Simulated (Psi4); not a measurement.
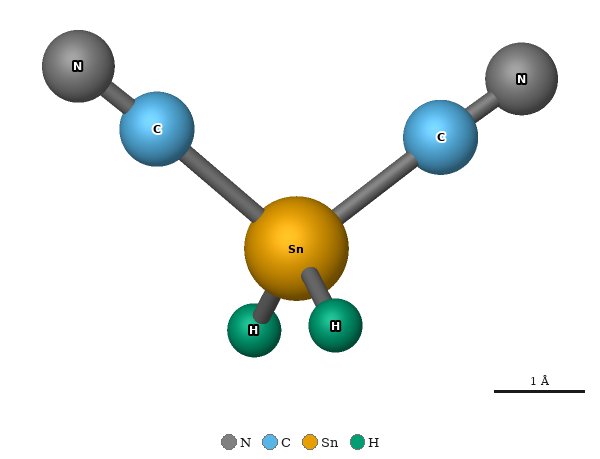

**Figure 1.** The structure as given in the input (ball-and-stick view, seen at a tilt). Sticks mark near contacts. Bond lengths as drawn: C–N 1.15 Å, C–Sn 2.10 Å and H–Sn 1.69 Å.

## C$_{2}$H$_{2}$N$_{2}$Sn: single-point calculation

C$_{2}$H$_{2}$N$_{2}$Sn, SMILES N#[C][SnH2][C]#N, computed with HF/def2-SVP, RHF, core potentials def2 (Psi4 1.11).

The geometry comes from this level: PBE0-D4/def2-TZVP.

## Input file (calc.py)
```python
import psi4

psi4.set_memory(1600000000)
psi4.set_num_threads(1)
psi4.core.set_output_file('psi4.out', False)

mol = psi4.geometry("""
0 1
N      1.155100     2.513500    -0.842700
C      0.595900     1.521500    -0.671100
Sn    -0.453200    -0.278100    -0.416200
C      0.257200    -1.054400     1.399500
N      0.623600    -1.509700     2.391800
H     -2.095200     0.073600    -0.246800
H     -0.022200    -1.334400    -1.660100
symmetry c1
""")

psi4.set_options({
    'basis': 'def2-SVP',
    'scf_type': 'df',
})

E = psi4.energy("hf", molecule=mol)
print(f'hf energy: {E:.10f} Eh')
```

Hardware: 1 thread of Intel Xeon (Granite Rapids), 16 GiB of memory available, shared host.

Launched with:
```bash
python calc.py
```

## Log
```
=> Loading Basis Set <=

    Name: DEF2-SVP
    Role: ORBITAL
    Keyword: BASIS

    !!!  WARNING: ECP capability is in beta. Please check occupations closely.  !!!

         ---------------------------------------------------------
                                   SCF
                              RHF Reference
                        1 Threads,   1525 MiB Core
         ---------------------------------------------------------

  ==> Geometry <==

    Molecular point group: c1
    Full point group: C1

    Geometry (in Angstrom), charge = 0, multiplicity = 1:

       Center              X                  Y                   Z               Mass
    ------------   -----------------  -----------------  -----------------  -----------------
         N            1.277735052130     2.599479982140    -0.719702852001    14.003074004430
         C            0.718535052130     1.607479982140    -0.548102852001    12.000000000000
         SN          -0.330564947870    -0.192120017860    -0.293202852001   119.902201630000
         C            0.379835052130    -0.968420017860     1.522497147999    12.000000000000
         N            0.746235052130    -1.423720017860     2.514797147999    14.003074004430
         H           -1.972564947870     0.159579982140    -0.123802852001     1.007825032230
         H            0.100435052130    -1.248420017860    -1.537102852001     1.007825032230

  Running in c1 symmetry.

  Rotational constants: A =      0.15042  B =      0.06510  C =      0.04648 [cm^-1]
  Rotational constants: A =   4509.58894  B =   1951.64025  C =   1393.47031 [MHz]
  Nuclear repulsion =  198.071568986573311

  Charge       = 0
  Multiplicity = 1
  Electrons    = 50
  Nalpha       = 25
  Nbeta        = 25

  ==> Algorithm <==

  SCF Algorithm Type is DF.
  DIIS enabled.
  MOM disabled.
  Fractional occupation disabled.
  Guess Type is SAD.
  Energy threshold   = 1.00e-06
  Density threshold  = 1.00e-06
  Integral threshold = 1.00e-12

  ==> Primary Basis <==

  Basis Set: DEF2-SVP
    Blend: DEF2-SVP
    Number of shells: 40
    Number of basis functions: 92
    Number of Cartesian functions: 98
    Spherical Harmonics?: true
    Max angular momentum: 2

  Core potential: DEF2-SVP
    Number of shells: 4
    Number of ECP primitives: 18
    Number of ECP core electrons: 28
    Max angular momentum: 3

   => Loading Basis Set <=

    Name: (DEF2-SVP AUX)
    Role: JKFIT
    Keyword: DF_BASIS_SCF

  ==> Integral Setup <==

  DFHelper Memory: AOs need 0.038 GiB; user supplied 1.118 GiB.
  SCF_SUBTYPE=INCORE selected. In-core MEM_DF algorithm will be used.
  Using in-core AOs.

  ==> MemDFJK: Density-Fitted J/K Matrices <==

    J tasked:                   Yes
    K tasked:                   Yes
    wK tasked:                   No
    Memory [MiB]:              1144
    Algorithm:                 Core
    Schwarz Cutoff:           1E-12
    Mask sparsity (%):       3.6862
    Fitting Condition:        1E-10

   => Auxiliary Basis Set <=

  Basis Set: (DEF2-SVP AUX)
    Blend: DEF2-UNIVERSAL-JKFIT
    Number of shells: 158
    Number of basis functions: 558
    Number of Cartesian functions: 713
    Spherical Harmonics?: true
    Max angular momentum: 5

  Minimum eigenvalue in the overlap matrix is 3.1094387193E-03.
  Reciprocal condition number of the overlap matrix is 7.3944648972E-04.
    Using symmetric orthogonalization.

  ==> Pre-Iterations <==

  SCF Guess: Superposition of Atomic Densities via on-the-fly atomic UHF (no occupation information).

   -------------------------
    Irrep   Nso     Nmo
   -------------------------
     A         92      92
   -------------------------
    Total      92      92
   -------------------------

  ==> Iterations <==

                           Total Energy        Delta E     RMS |[F,P]|

   @DF-RHF iter SAD:  -395.91979785784849   -3.95920e+02   0.00000e+00
   @DF-RHF iter   1:  -398.88887077987204   -2.96907e+00   3.70846e-03 ADIIS/DIIS
   @DF-RHF iter   2:  -398.92701089108778   -3.81401e-02   2.99315e-03 ADIIS/DIIS
   @DF-RHF iter   3:  -398.95866821268351   -3.16573e-02   4.45765e-04 ADIIS/DIIS
   @DF-RHF iter   4:  -398.95986457815849   -1.19637e-03   1.64513e-04 ADIIS/DIIS
   @DF-RHF iter   5:  -398.96001542580370   -1.50848e-04   3.56788e-05 DIIS
   @DF-RHF iter   6:  -398.96002494094779   -9.51514e-06   1.14589e-05 DIIS
   @DF-RHF iter   7:  -398.96002575486614   -8.13918e-07   3.03261e-06 DIIS
   @DF-RHF iter   8:  -398.96002579388141   -3.90153e-08   1.24584e-06 DIIS
   @DF-RHF iter   9:  -398.96002580320646   -9.32505e-09   3.63338e-07 DIIS
  Energy and wave function converged.

  ==> Post-Iterations <==

    Orbital Energies [Eh]
    ---------------------

    Doubly Occupied:

       1A    -15.599203     2A    -15.599196     3A    -11.278967
       4A    -11.278961     5A     -5.947450     6A     -4.138894
       7A     -4.137143     8A     -4.134660     9A     -1.411016
      10A     -1.407559    11A     -1.403388    12A     -1.399525
      13A     -1.399323    14A     -1.222345    15A     -1.221121
      16A     -0.803046    17A     -0.659934    18A     -0.603242
      19A     -0.553923    20A     -0.544996    21A     -0.535618
      22A     -0.495663    23A     -0.494296    24A     -0.490845
      25A     -0.478931

    Virtual:

      26A      0.072672    27A      0.077997    28A      0.089134
      29A      0.137003    30A      0.170416    31A      0.172339
      32A      0.198943    33A      0.232676    34A      0.265489
      35A      0.301812    36A      0.322147    37A      0.329616
      38A      0.526342    39A      0.530928    40A      0.555877
      41A      0.557881    42A      0.580622    43A      0.622798
      44A      0.735892    45A      0.747272    46A      0.759060
      47A      0.789064    48A      0.827357    49A      0.862134
      50A      0.863652    51A      0.914536    52A      0.925686
      53A      0.939189    54A      0.958562    55A      1.107040
      56A      1.113707    57A      1.122288    58A      1.139001
      59A      1.201012    60A      1.260827    61A      1.398575
      62A      1.419432    63A      1.670476    64A      1.717448
      65A      1.739224    66A      1.801168    67A      1.878045
      68A      1.882090    69A      1.884536    70A      1.893951
      71A      1.923535    72A      1.973020    73A      2.014064
      74A      2.021372    75A      2.056560    76A      2.171800
      77A      2.586817    78A      2.587560    79A      2.589198
      80A      2.589684    81A      2.840766    82A      2.890659
      83A      3.207071    84A      3.212857    85A      3.213500
      86A      3.217933    87A      3.678563    88A      3.697287
      89A     15.346296    90A     15.842964    91A     16.511142
      92A     52.706065

    Final Occupation by Irrep:
              A
    DOCC [    25 ]
    NA   [    25 ]
    NB   [    25 ]

  @DF-RHF Final Energy:  -398.96002580320646

   => Energetics <=

    Nuclear Repulsion Energy =            198.0715689865733111
    One-Electron Energy =               -1019.5846559786782564
    Two-Electron Energy =                 422.5530611888984822
    Total Energy =                       -398.9600258032064630

Computation Completed

Properties will be evaluated at   0.000000,   0.000000,   0.000000 [a0]

Properties computed using the SCF density matrix

 Multipole Moments:

 ------------------------------------------------------------------------------------
     Multipole            Electronic (a.u.)      Nuclear  (a.u.)        Total (a.u.)
 ------------------------------------------------------------------------------------

 L = 1.  Multiply by 2.5417464519 to convert [e a0] to [Debye]
 Dipole X            :        -23.2629089           21.9462448           -1.3166641
 Dipole Y            :        -13.5189936           12.7541379           -0.7648557
 Dipole Z            :        -20.6330925           19.4654214           -1.1676711
 Magnitude           :                                                    1.9188706

 ------------------------------------------------------------------------------------

	total time  =          1 seconds =       0.02 minutes
```

## Standard output
```
hf energy: -398.9600258032 Eh
```

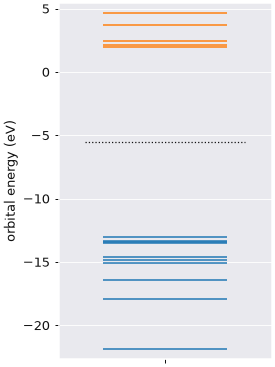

**Figure 2.** Orbital energies near the frontier; the dotted line parts filled from empty levels, and levels within 0.02 eV of each other stand side by side. Highest filled −13.03 eV, lowest empty 1.98 eV, 15.01 eV apart.

## Key numbers

```json
{"quantity": "outcome", "value": "converged"}
{"quantity": "total energy", "value": "−398.960026 hartree"}
{"quantity": "basis functions", "value": "92"}
{"quantity": "HOMO", "value": "−13.03 eV"}
{"quantity": "LUMO", "value": "1.98 eV"}
{"quantity": "dipole moment", "value": "4.88 D"}
{"quantity": "wall time", "value": "1.9 s"}
{"quantity": "peak memory", "value": "0.22 GiB"}
```
